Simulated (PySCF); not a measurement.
## Electronic structure of C6H6O4 (SMILES CC(=O)O[C@H]1C=C1C(=O)O) in real space

```xyz
16

C     2.7965    1.0303    0.4614
C     1.8467    0.1135   -0.2604
O     2.0234   -0.3478   -1.3555
O     0.7689   -0.1404    0.4976
C    -0.2288   -0.9966   -0.0334
C    -1.0521   -1.7603    0.9378
C    -1.6478   -0.7400    0.3637
C    -2.8235    0.1017    0.2051
O    -3.9492   -0.2562    0.4339
O    -2.5097    1.3225   -0.2389
H     2.2422    1.7436    1.0634
H     3.4271    1.5397   -0.2606
H     3.4266    0.4337    1.1188
H     0.0379   -1.3742   -1.0142
H    -1.0564   -2.5233    1.6774
H    -3.3095    1.8626   -0.3400
```

Geometry: GFN2-xTB.

Theory: PBE0/def2-SVPD, SCF density, gas phase (PySCF).

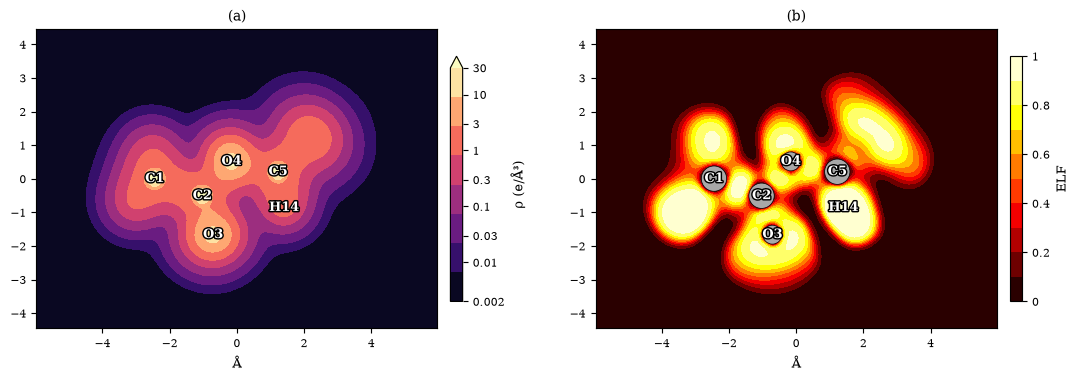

Figure 1. (a) total electron density; (b) electron localisation function on the plane of atoms C2, O4 and C5. Grey discs cover the atomic cores in the ELF map.

Question: Interpret the plot.

Answer:
- The plane passes through C, O and H nuclei.
- C–O (1.20 Å): ρ at the midpoint is about 3.4 e/Å³; the ELF peaks at about 0.85 between the atoms; a multiple bond.
- C–O (1.34 Å): the density is about 2.4 e/Å³ at the midpoint; the ELF peaks at about 0.90 between the atoms, as expected for a polar covalent bond.
- C–C (1.50 Å): ρ is about 1.8 e/Å³ halfway; the ELF peaks at about 0.95 between the atoms; localised, covalent bonding.
- C–H (1.08 Å): ρ at the midpoint is about 2.1 e/Å³; the ELF climbs to about 1 towards the hydrogen, as it does in any bond to H (a covalent bond by its length).
- The ELF also peaks beside O3 and O4, away from the bonds: lone-pair regions.

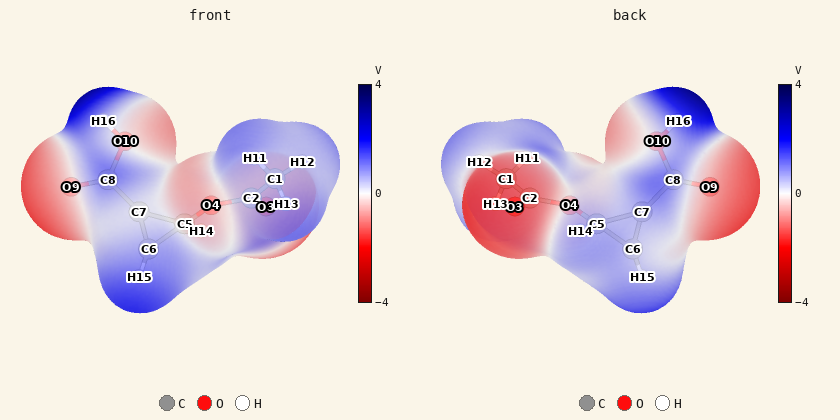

Figure 2. The electrostatic potential painted on the density surface at 0.002 e/bohr³, seen from the front and from behind; red is negative and blue positive.

Question: Describe the electrostatic potential map.

Answer: The most negative region (about −1.7 V) lies over O3, the most positive (about +3.0 V) over H16. O3 is a likely acceptor of a hydrogen bond.

Question: What dipole moment does the calculation give?

Answer: Its dipole moment is 2.14 D.

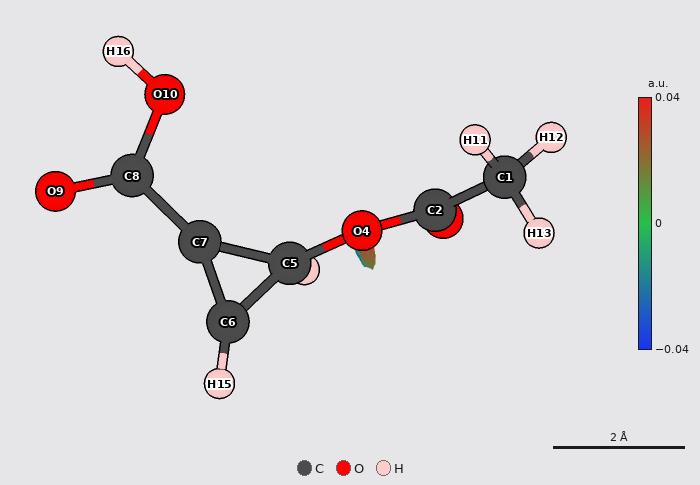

Figure 3. Non-covalent interaction (NCI) plot: the surface where the reduced density gradient is 0.5, for densities under 0.05 a.u., coloured by sign(λ₂)ρ; seen across its widest extent.

Question: Identify the weak interactions.

Answer: H14···O3 (2.3 Å): a weak contact, attractive (blue-green) on one side and crowded (olive to red) on the other.

Cost: the TDDFT PBE0/def2-SVPD run behind this (16 atoms in its input) took 1.9 min of wall time on one thread of Arm Neoverse N1, with a peak memory of 1 GiB. The host was shared with other jobs, which can slow a run.
